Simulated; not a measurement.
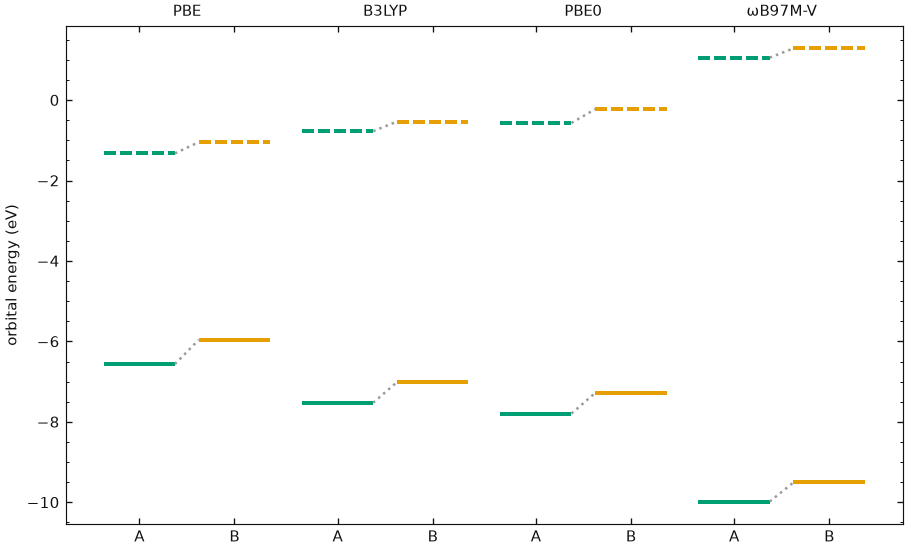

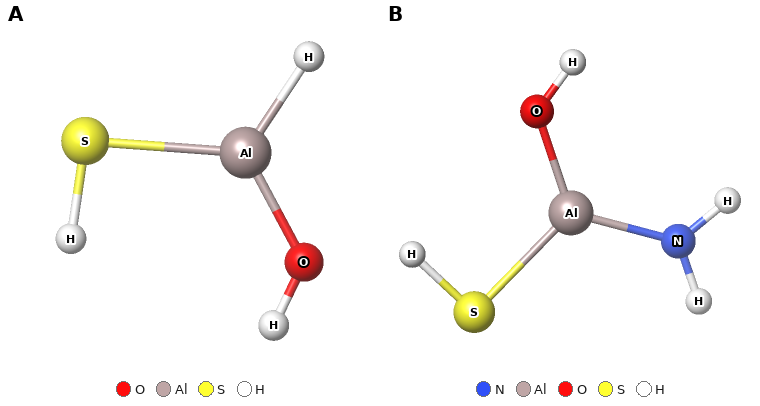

One change: A, AlH₃SO (SMILES [OH][AlH][SH]), becomes B, AlNH₄SO (SMILES [NH2][Al]([OH])[SH]). H on Al is replaced by NH₂. HOMO (solid) and LUMO (dashed) computed in def2-TZVPP at PBE0-D4/def2-TZVP geometries, both minima by their frequencies, gas phase. Empty levels above zero depend strongly on the basis.

**What does the change do to HOMO and LUMO?**

PBE: the HOMO rises by 0.60 eV, the LUMO rises by 0.28 eV, and the separation goes from 5.24 to 4.91 eV. B3LYP: the HOMO rises by 0.51 eV, the LUMO rises by 0.24 eV, and the separation goes from 6.75 to 6.48 eV. PBE0: the HOMO rises by 0.51 eV, the LUMO rises by 0.34 eV, and the separation goes from 7.22 to 7.05 eV. ωB97M-V: the HOMO rises by 0.47 eV, the LUMO rises by 0.23 eV, and the separation goes from 11.04 to 10.79 eV.

**Do the functionals agree on the effect?**

They agree on the direction for both levels; the HOMO shift lies between 0.47 and 0.60 eV and the LUMO shift between 0.23 and 0.34 eV, while the separations themselves differ by up to 5.9 eV between functionals.
